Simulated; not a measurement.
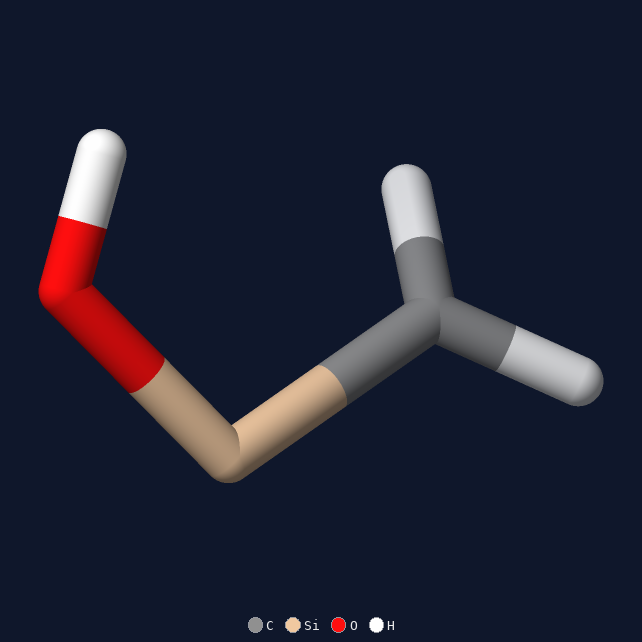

Charge 0, doublet. The geometry was computed by an optimisation with PBE0-D4/def2-TZVP. No frequency run is at hand to confirm it as a minimum. Level of theory: UKS PBE0-D4/def2-TZVPP.

Question: What is the HOMO energy (Kohn–Sham orbital)?

Answer: −6.53 eV.

Question: Estimate the ⟨S²⟩ of the determinant.

Answer: 0.801.

Timing: the PBE0-D4/def2-TZVPP run behind this (6 atoms in its input) took 3.6 s on 2 threads of Arm Neoverse V2. The host was shared, so the time is rough. The program was a development build.
